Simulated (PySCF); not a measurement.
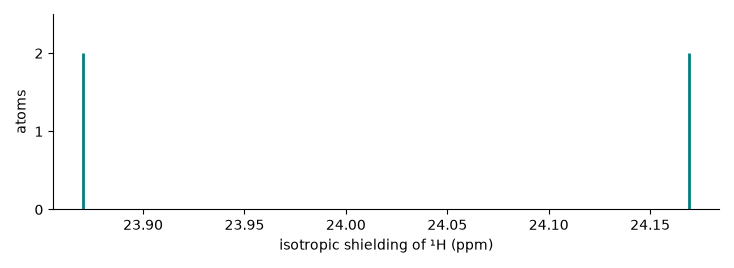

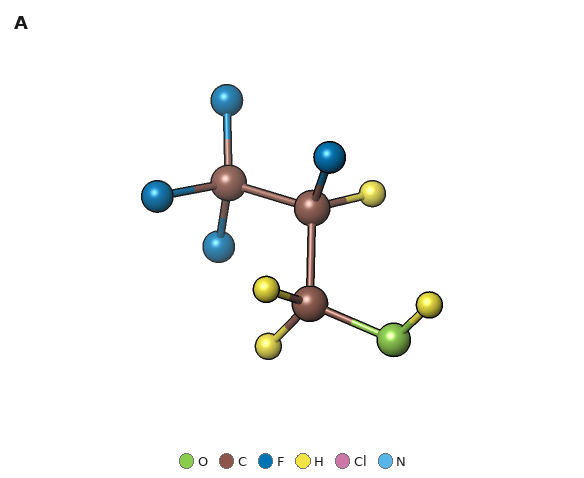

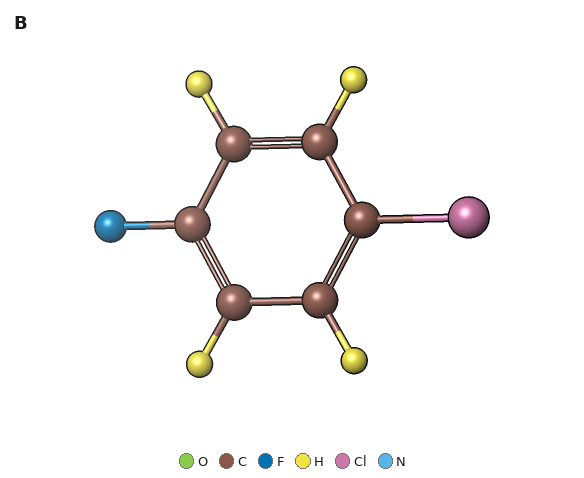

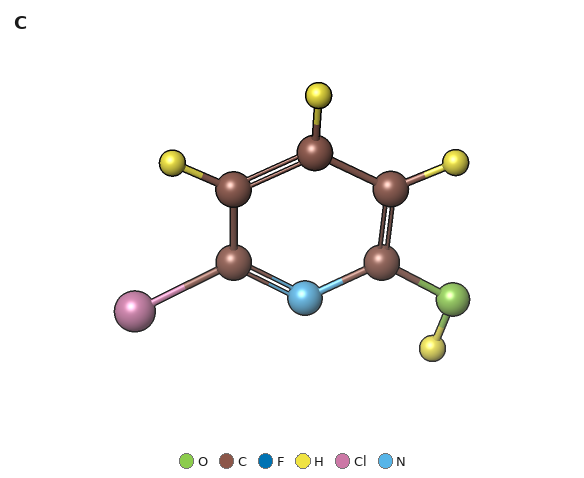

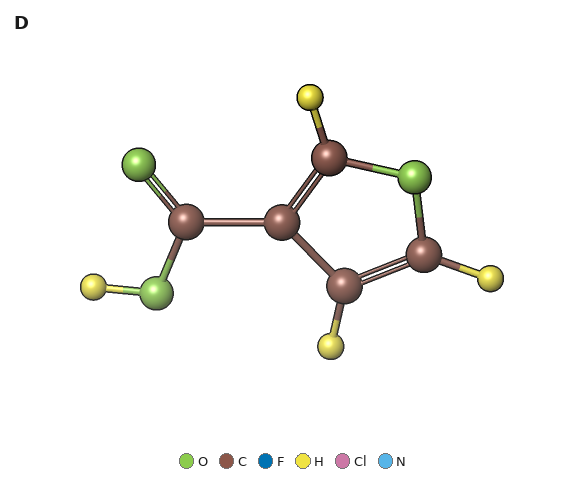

The sticks are computed shieldings of one of the molecules, for one fixed geometry (PBE0-D3(BJ)/def2-SVP) with near-equal lines merged to their mean. Low shielding means a high chemical shift. Method: GIAO PBE0/pcSseg-1 NMR shielding, non-relativistic, gas phase (PySCF 2.14.0).

Which molecule gives this pattern?

Answer. B, `Fc1ccc(Cl)cc1`. Its 4 H atoms give lines at 23.87 (2 atoms), 24.17 (2 atoms) ppm.

Run times: 4 timed runs behind this (PBE0/pcSseg-1 NMR shielding; inputs of 12 atoms) needed 15 to 17 s of wall time each, on one thread (processor not recorded).
